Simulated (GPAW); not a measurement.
# Deformation density of GaNi

GaNi in the cubic space group Pm3̄m, a = 2.927 Å. Plotted is the density by PBE in GPAW (a 450 eV cutoff and 8 × 8 × 8 k-points) minus the superposed densities of free spherical atoms, in a plane that holds the shortest Ga–Ni distance. The cell and the atoms were relaxed with PBE first. The run is spin-polarised and started ferromagnetic. Red marks more electrons than in the free atoms, blue fewer; grey discs hide the 0.65 Å about each nucleus in or near the plane.

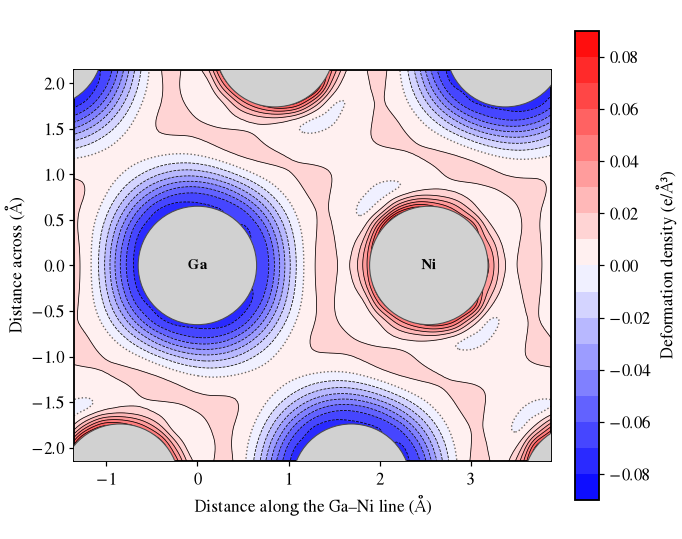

Ga and Ni are 2.54 Å apart. Halfway between them the deformation density is 0.011 e/Å³. Summed over the region nearest to each atom, the charges are Ni −0.20 e and Ga +0.20 e (positive: electrons lost). Whether GaNi takes this structure at room conditions isn't tested here.

Values given without a source come from calculations.

Measured cost: 12 s on 4 MPI ranks of Arm Neoverse N1, shared host (GPAW, SCF and density, PBE, spin-polarised, GaNi, 2 atoms, k-mesh 8×8×8, cutoff 450 eV).
